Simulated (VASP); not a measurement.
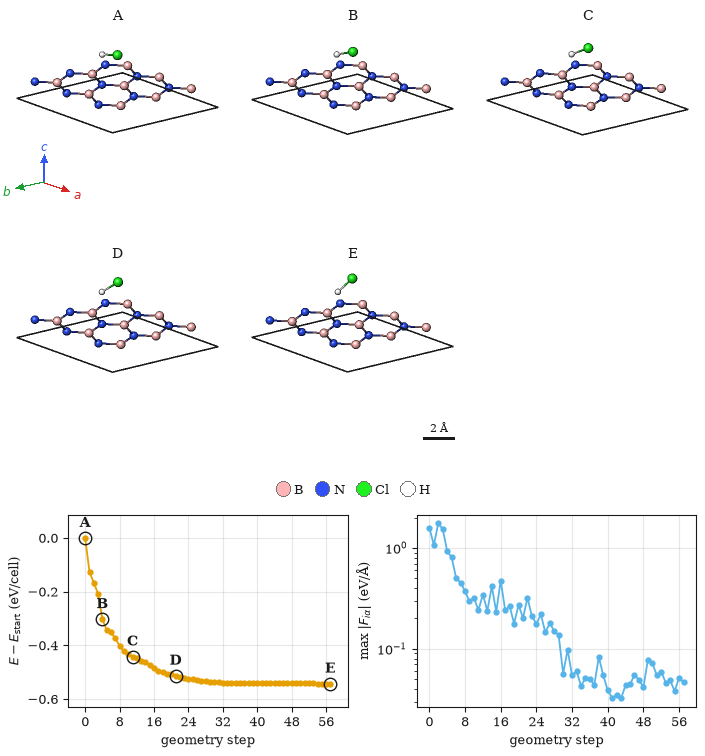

Frames of a relaxation of a slab of composition B9HN9Cl, marked on the history of the run. The picture is a ball-and-stick view of the cell of the calculation, outlined in the plane, without the vacuum (origin shifted), seen from a free direction.

The run lets the atoms move in a fixed cell.

Computed with Kohn-Sham DFT of a periodic cell, PBE, VASP PAW PBE potentials, recommended in VASP 6.6.1.

Input file:
```
SYSTEM = B9HN9Cl
PREC     = Accurate       ! precision mode
ENCUT    = 520            ! plane-wave cutoff, eV
EDIFF    = 1E-6           ! SCF threshold, eV
ISMEAR   = 0              ! smearing method
SIGMA    = 0.02           ! smearing width, eV
LREAL    = Auto         
LASPH    = .TRUE.         ! aspherical terms in the spheres
NELM     = 100            ! most SCF steps
ALGO     = Fast           ! electronic algorithm
ISIF     = 2              ! what is computed and relaxed
LWAVE    = .FALSE.        ! write WAVECAR
LCHARG   = .FALSE.        ! write CHGCAR
GGA      = PE             ! functional
IBRION   = 2              ! ionic algorithm
NSW      = 80             ! ionic steps
EDIFFG   = -0.03          ! ionic threshold
```

Command:
```bash
cat potpaw_PBE.64/B/POTCAR potpaw_PBE.64/N/POTCAR potpaw_PBE.64/Cl/POTCAR potpaw_PBE.64/H/POTCAR > POTCAR
mpirun -np 1 vasp_std > vasp.out
```

Question: Describe the path.

Answer: The run was cut off at its time limit before the relaxation converged, so the last structure is only a point on the way. The largest move relative to the layer's centre is that of the Cl atom, 1.12 Å along the normal (+c). By element the largest moves are Cl 1.12 Å, N 0.08 Å, B 0.08 Å, H 0.06 Å. The cell stays as it was. Among the contacts that change: Cl–H 1.282 → 1.286 Å. After 57 geometry steps the energy has fallen by 0.542 eV per cell of the calculation. The largest force component goes from 1.6 to 0.047 eV/Å. From step 0 to 4: the Cl atom moves most (0.24 Å), energy −0.302 eV per cell of the calculation. From step 4 to 11: the Cl atom moves most (0.28 Å), energy −0.139 eV per cell of the calculation. From step 11 to 21: the Cl atom moves most (0.31 Å), energy −71.3 meV per cell of the calculation. From step 21 to 57: the Cl atom moves most (0.30 Å), energy −29.5 meV per cell of the calculation.

Run time: the PBE relaxation behind this (20 atoms in its input) was stopped at its time limit after 69 min of wall time on one MPI rank of Intel Xeon Platinum 8488C (Sapphire Rapids). The host was shared with other jobs.
